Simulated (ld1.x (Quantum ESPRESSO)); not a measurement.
**Pseudopotential generation, with input and output: Be**

System: beryllium (Be, Z = 4), core [He], reference valence 2s2 2p0, valence charge 2.
Method: PAW potential, PW91, non-relativistic, made with ld1.x (Quantum ESPRESSO) 7.5.

Input:
```
 &input
   title='Be', zed=4., rel=0, dft='PW91', iswitch=3,
   config='[He] 2s2 2p0 3d-2',
   nld=3, rlderiv=4.20, eminld=-2.0, emaxld=5.0, deld=0.02
 /
 &inputp
   pseudotype=3, lpaw=.true., tm=.true., lloc=-1, rcloc=2.00,
   nlcc=.true., new_core_ps=.true.,
   which_augfun='BESSEL', rmatch_augfun=1.40,
   file_pseudopw='Be.UPF', file_wfcaegen='ae.wfc', file_wfcncgen='nc.wfc', file_beta='beta', file_chi='chi', file_wfcusgen='us.wfc'
 /
6
2S  1  0   2.00   0.00  1.60  2.00  0.0
2S  1  0   0.00   2.40  1.60  2.00  0.0
2P  2  1   0.00   0.00  2.40  3.25  0.0
2P  2  1   0.00   1.55  2.40  3.25  0.0
3D  3  2  -2.00   0.05  3.55  3.85  0.0
3D  3  2  -2.00   0.50  3.55  3.85  0.0
 &test
   configts(1)='2s2 2p0'
 /
```

Hardware: 1 CPU thread, shared host.

Run as:
```bash
ld1.x < Be.in > Be.out
```

Log:
```
     Program LD1 v.7.5
     --------------------------- All-electron run ----------------------------

     Be

     atomic number is  4.00
     dft =PW91   lsd =0 sic =0 latt =0  beta=0.20 tr2=1.0E-14
     Exchange-correlation= PW91
                           (   1   4   2   2   0   0   0)
     mesh =1041 r(mesh) = 100.85720 a.u. xmin = -7.00 dx = 0.01250
     1 Ry =  13.60569312 eV

     n l     nl                  e(Ry)          e(Ha)          e(eV)
     1 0     1S 1( 2.00)        -7.8231        -3.9116      -106.4389
     2 0     2S 1( 2.00)        -0.4144        -0.2072        -5.6380
     2 1     2P 1( 0.00)        -0.1508        -0.0754        -2.0524

     final scf error:  5.2E-15 reached in  21 iterations

     Etot =     -29.296111 Ry,     -14.648056 Ha,    -398.593899 eV

     Ekin =      29.149168 Ry,      14.574584 Ha,     396.594632 eV
     Encl =     -67.313296 Ry,     -33.656648 Ha,    -915.844046 eV
     Eh   =      14.345131 Ry,       7.172565 Ha,     195.175444 eV
     Exc  =      -5.477114 Ry,      -2.738557 Ha,     -74.519929 eV

     normalization and overlap integrals

     s(1S/1S) =  1.000000  <r> =   0.4206  <r2> =    0.2413  r(max) =   0.2661
     s(2S/2S) =  1.000000  <r> =   2.6047  <r2> =    8.1642  r(max) =   2.0415
     s(2P/2P) =  1.000000  <r> =   3.2408  <r2> =   13.4298  r(max) =   2.2846

     ------------------------ End of All-electron run ------------------------

     --------------------- Generating PAW atomic setup --------------------

      Generating local potential from pseudized AE potential:
      Matching radius rcloc =   2.0000

      Local pseudo, rcloc= 1.991 Estimated cut-off energy=     5.91 Ry

      Computing core charge for nlcc:

       r > 0.96 : true rho core
      Core charge pseudized with two Bessel functions
      Integrated core pseudo-charge :   0.83
      Wfc-us  2S rcutus= 1.991  Estimated cut-off energy=    11.14 Ry

 %%%%%%%%%%%%%%%%%%%%%%%%%%%%%%%%%%%%%%%%%%%%%%%%%%%%%%%%%%%%%%%%%%%%%%%%%%%%%%
     Error in routine find_q (1):
     problem finding q
 %%%%%%%%%%%%%%%%%%%%%%%%%%%%%%%%%%%%%%%%%%%%%%%%%%%%%%%%%%%%%%%%%%%%%%%%%%%%%%

     stopping ...
```

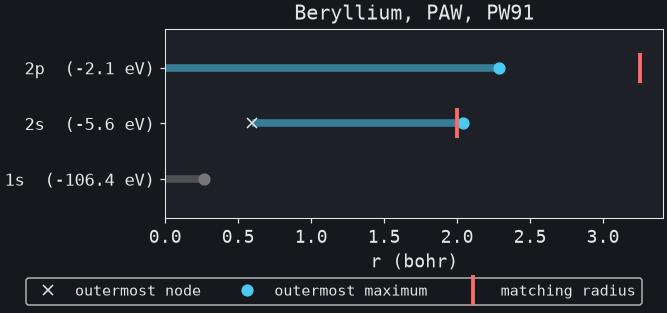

Figure 1. Outer shells of the all-electron reference atom: each bar runs from the outermost node (or the nucleus) to the outermost maximum of u(r); the tick is the radius chosen for the pseudo-wave. Shells without a tick have no pseudo-wave of their own. Levels, nodes and maxima are from ld1.x, non-relativistic.

- Radii against the shells: 2s: 2.00 bohr, between node and maximum; 2p: 3.25 bohr, outside the maximum.

What the run reported:

```tsv
quantity	value
outcome	ended with an error
wall time	1 s
```

What went wrong:

The generator stopped with the message “find_q: problem finding q”. In words: no Bessel wave vectors were found that match the logarithmic derivative at the chosen radius.
